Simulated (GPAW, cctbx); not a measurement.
# Convergence of structure factors with the cutoff: ZnCo₃C

ZnCo₃C in the cubic space group Pm3̄m; a = 3.743 Å. Three structure factors of the conventional cell, by PBE in GPAW, with cutoffs from 250 eV to 750 eV on a 6 × 6 × 6 mesh. The geometry is the one relaxed with PBE.

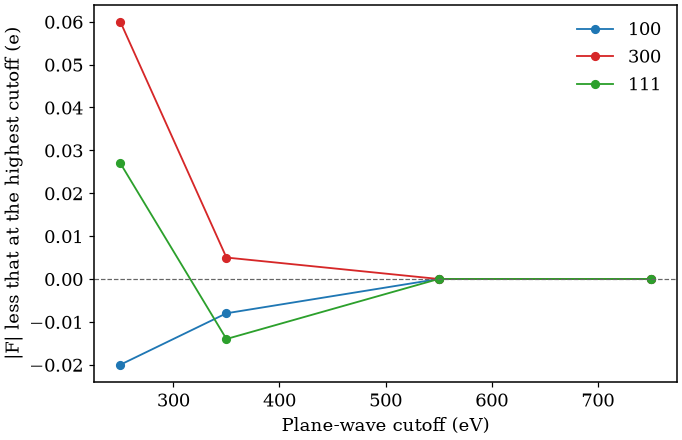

At 250 eV the worst of the three is off by 0.060 e from the last run. From 550 eV on, all three stay within 0.005 e of it. Bonding changes these structure factors by 0.47, 0.26 and 0.15 e.

Values given without a source come from calculations.

Run times and hardware (ZnCo3C), on shared hosts:

| program | run | level | atoms | k-mesh | cutoff | hardware | runs | wall time |
| --- | --- | --- | --- | --- | --- | --- | --- | --- |
| GPAW | SCF and density | PBE, spin-polarised | 5 | 6×6×6 | 550 eV | 4 MPI ranks of Arm Neoverse V2 | 1 | 22 s |
| cctbx | structure factors | – | – | – | – | 1 thread of Arm Neoverse V2 | 3 | 0.23 to 0.25 s each |
| GPAW | SCF and density | PBE, spin-polarised | 5 | 6×6×6 | 250 eV | 4 MPI ranks of Arm Neoverse V2 | 1 | 9.4 s |
| GPAW | SCF and density | PBE, spin-polarised | 5 | 6×6×6 | 350 eV | 4 MPI ranks of Arm Neoverse V2 | 1 | 15 s |
| GPAW | SCF and density | PBE, spin-polarised | 5 | 6×6×6 | 750 eV | 4 MPI ranks of Arm Neoverse V2 | 1 | 26 s |

Each time is that of one step. Some steps read the files of earlier runs, which need not all be listed here.
